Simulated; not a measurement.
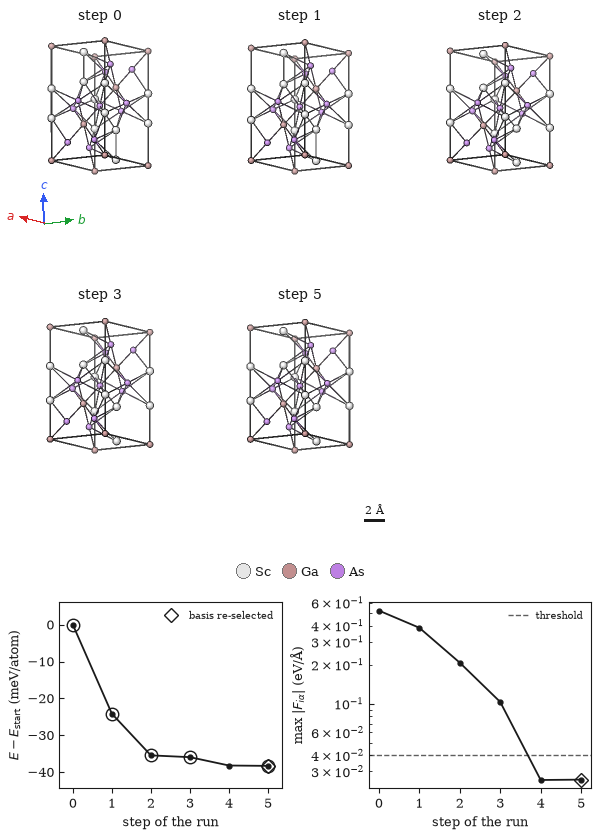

Frames of a relaxation of a crystal of Sc₂GaAs₃ (a generated structure, set up in R-3m) (coarse preliminary run), marked on the history of the run. A ball-and-stick model of the conventional cell (3 times the calculation's cell), seen from a free direction. Lengths and directions refer to the drawn axes.

Level of theory: DFT PBE, scalar-relativistic, plane waves, PAW.

Input
```yaml
crystal:
  lattice:
    - [2.91724357, 1.68427136, 4.10528207]
    - [-2.91724357, 1.68427136, 4.10528207]
    - [0.0, -3.36854272, 4.10528207]
  atoms:
    - { symbol: Sc, position: [0.62979561, 0.62979561, 0.62979561] }
    - { symbol: Sc, position: [0.37020439, 0.37020439, 0.37020439] }
    - { symbol: Ga, position: [0.0, 0.0, 0.0] }
    - { symbol: As, position: [0.0, 0.0, 0.5] }
    - { symbol: As, position: [0.5, 0.0, 0.0] }
    - { symbol: As, position: [0.0, 0.5, 0.0] }
basis:
  ecutwfc: 420
kpoints:
  mp_grid: { grid: [6, 6, 6] }
hamiltonian:
  xc: pbe
scf:
  occupations: { method: gaussian, width: 0.1 }
  lower_state_search: "off"
output:
  forces: true
  stress: true
  eigenvalues: true
relax:
  adjacent_minimum: "off"
  f_tol: 0.04
  max_steps: 70
  cell: { stress_tol: 0.4 }
```

Launched with:
```bash
dft run input.yaml --threads 1 --pin off --max-ram 2560MiB --backend cpu --events-out ev --progress --plain --runs-dir out
```

What happens along the run?

Answer. The energy falls by 38.3 meV per atom in 4 accepted moves (5 points after the start). The largest force component goes from 0.52 to 0.026 eV/Å. Pressure: −0.61 GPa at the start and 0.08 GPa at the end. At 1 point the geometry stayed and the basis and grid were re-selected for the new cell (energy shift of 0.1 meV per atom at most each time). The largest moves relative to the cell, 0.29 Å, are those of Sc1 and Sc2. Sc1 goes along +c. Ga and As stay in place. The volume changes by +2.4 %, with a = b 5.834 → 5.983 Å (+2.5 %), c 12.316 → 11.993 Å (−2.6 %). Near-neighbour distances that change, for instance: Sc1–Sc2 3.197 → 3.685 Å, Sc1–As4 3.020 → 2.762 Å, Sc1–As4 (another image) 3.327 → 3.513 Å, Ga3–As4 2.655 → 2.642 Å. Among the angles between lasting bonds that change: As4–Ga3–As5 66.6° → 69.0°, As4–Ga3–As5 113.4° → 111.0°. The space group stays R-3m (No. 166). Energy changes below include the shifts from bases selected anew. From step 0 to 1: Sc atoms move most (0.11 Å), volume −0.1 %, energy −24.2 meV per atom. From step 1 to 2: Sc atoms move most (0.19 Å), volume +1.9 %, energy −11.3 meV per atom. From step 2 to 3: Sc atoms move most (0.02 Å), volume +2.9 %, energy −0.5 meV per atom. From step 3 to 5: volume −2.2 %, energy −2.4 meV per atom.

Time and hardware: the PBE cell relaxation behind this (6 atoms in its input) took 2.5 min of wall time on one thread of Intel Xeon at 2.5 GHz (Skylake/Cascade Lake), with a peak memory of 0.52 GiB. The host was shared, so the time is rough. The program was a development build.
